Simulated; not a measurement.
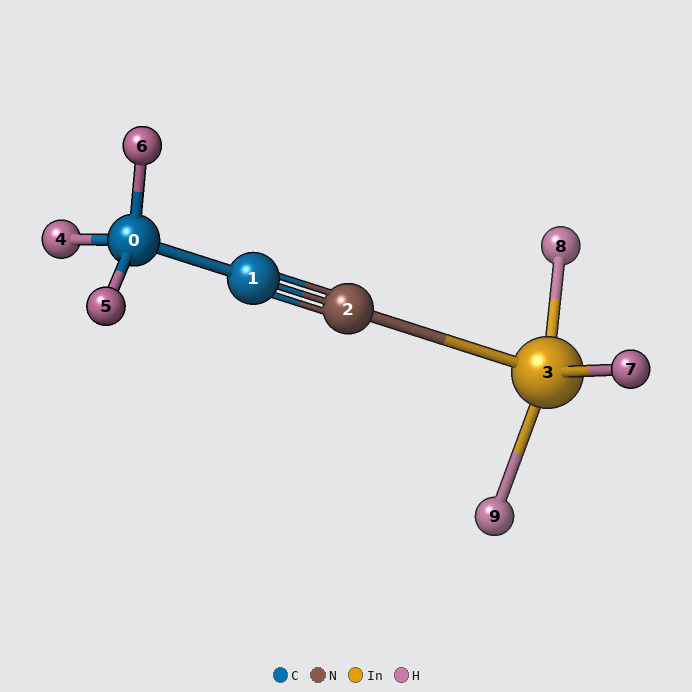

The picture shows the input geometry. Atoms are numbered from 0, in the order of the input.

Input:

```yaml
crystal:
  periodic: [false, false, false]
  atoms:
    - {symbol: C, position_ang: [-0.929242, 1.616136, -1.409082]}
    - {symbol: C, position_ang: [-0.351609, 0.616949, -0.540429]}
    - {symbol: N, position_ang: [0.106148, -0.174893, 0.147908]}
    - {symbol: In, position_ang: [1.069797, -1.840607, 1.595898]}
    - {symbol: H, position_ang: [-0.666861, 2.612560, -1.050927]}
    - {symbol: H, position_ang: [-0.548252, 1.488111, -2.423201]}
    - {symbol: H, position_ang: [-2.015208, 1.513339, -1.418711]}
    - {symbol: H, position_ang: [0.513785, -3.205635, 0.685127]}
    - {symbol: H, position_ang: [0.196006, -1.364780, 3.014356]}
    - {symbol: H, position_ang: [2.708536, -1.312479, 1.402062]}
basis:
  gaussian: {orbitals: def2-SVP}
hamiltonian: {xc: {name: PBE}, dispersion: d4}
md: {timestep: 1 fs, n_steps: 30, ensemble: nvt_langevin, temperature: 1000, initial_velocities: maxwell_boltzmann, friction: 0.01, seed: 1}
```

Command:

```sh
dft run in.yaml --threads 4 --pin off --events-out ev --progress --plain --max-ram 10444MiB
```

Output (its end):

```
mean field -8826.08278107 eV, -324.3525596705 hartree, gradient 1.2e-5 eV, S^2 0.000000; 1 other end points of the search recorded, 0 dependent functions left out
the calculation of the forces begins
reference -8826.08283575 eV, -324.3525616799 hartree; 23, 23 occupied and 75, 75 virtual orbitals, 1152 factors
md step    30: t =    30.00 fs  T =   584.0 K  F+E_penalty+E_count = -8826.24696740 eV  E_kin = 0.754934 eV  (28 SCF iters, 3 dispersion substeps)
Total energy: -8826.24702208 eV, -324.3585954164 hartree
Atom 0 at    -0.847290     1.494079    -1.283089 Å, force    -2.781674     1.675294     4.167774 eV/Å
Atom 1 at    -0.384988     0.539990    -0.298461 Å, force    -1.210206    -0.770016    -0.251496 eV/Å
Atom 2 at    -0.305885    -0.483082     0.261234 Å, force     0.649239     0.240356     0.402938 eV/Å
Atom 3 at     1.104187    -1.882651     1.594723 Å, force     0.056802    -0.194176     0.255048 eV/Å
Atom 4 at    -1.053592     2.539163    -0.844448 Å, force     0.488788    -1.078009    -0.297121 eV/Å
Atom 5 at    -0.117212     1.566446    -1.962921 Å, force     3.043287     0.506712    -3.681367 eV/Å
Atom 6 at    -1.825347     1.169994    -1.638808 Å, force    -0.290204    -0.408277    -0.544208 eV/Å
Atom 7 at     0.430526    -3.521545     1.226771 Å, force     0.362365     0.518087    -0.061087 eV/Å
Atom 8 at     0.432879    -1.234347     3.121661 Å, force     0.211889    -0.052521    -0.206298 eV/Å
Atom 9 at     2.592524    -1.086082     0.904987 Å, force    -0.530286    -0.437450     0.215817 eV/Å
Dipole moment:    -0.496202     1.011441    -0.888420 e Å
```

The run converged.

The run behind this (10 atoms in its input) took 22 s on 4 threads of Arm Neoverse V2. The host was shared, and the program was a development build.
